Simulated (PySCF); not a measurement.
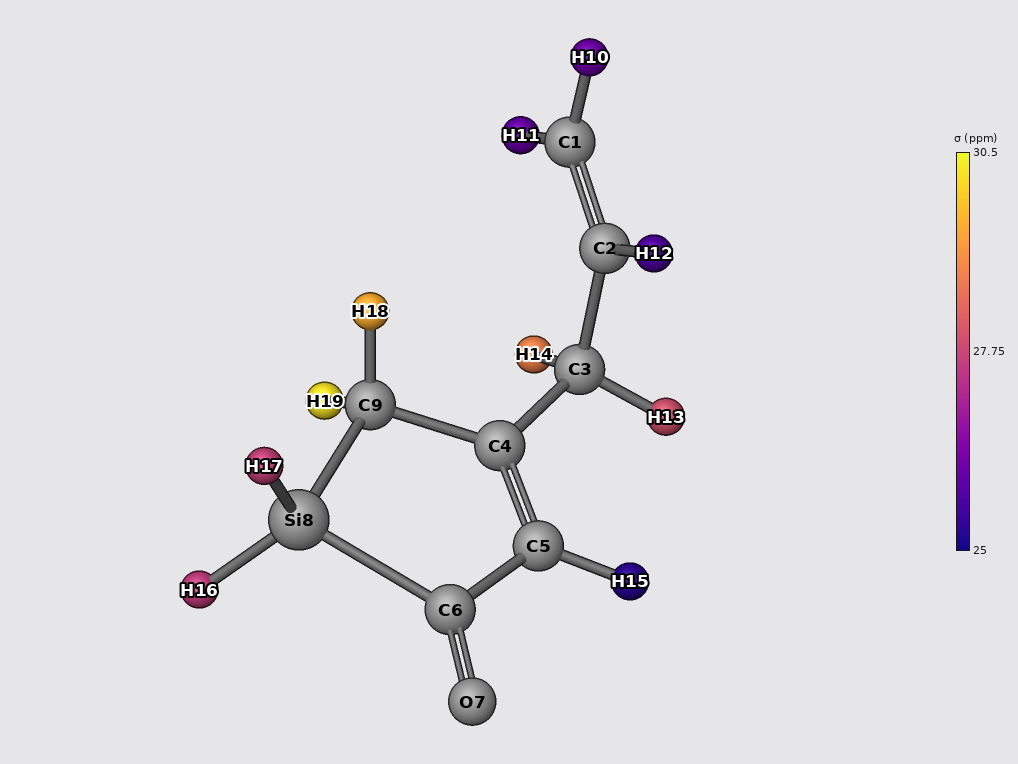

Atoms are coloured by their isotropic NMR shieldings (H only, the others grey). The computed structure is the end point of a GFN2-xTB optimisation. No frequency run is at hand to confirm it as a minimum. Level of theory: GIAO PBE0/pcSseg-1 NMR shielding, non-relativistic, gas phase (PySCF 2.14.0).

**Which H atom is the most shielded (lowest chemical shift)?**

H19 (30.24 ppm).

**Which H atom is the least shielded (highest chemical shift)?**

H15 (25.29 ppm).

**How wide is the range of H shifts?**

4.95 ppm.

List the isotropic NMR shieldings of the H atoms.

```tsv
atom	σ (ppm)
H10	26.18
H11	26.06
H12	25.77
H13	28.01
H14	28.83
H15	25.29
H16	27.61
H17	27.67
H18	29.49
H19	30.24
```

The geometry is semi-empirical. Around Si such bond lengths and angles can be off by a tenth of an ångström or more and by several degrees, and values that hang on the shape move with them.

The PBE0/pcSseg-1 NMR shielding run behind this (19 atoms in its input) took 35 s (wall time) on one thread of Intel Xeon 6975P-C, with a peak memory of 0.92 GiB. The host was shared with other jobs.
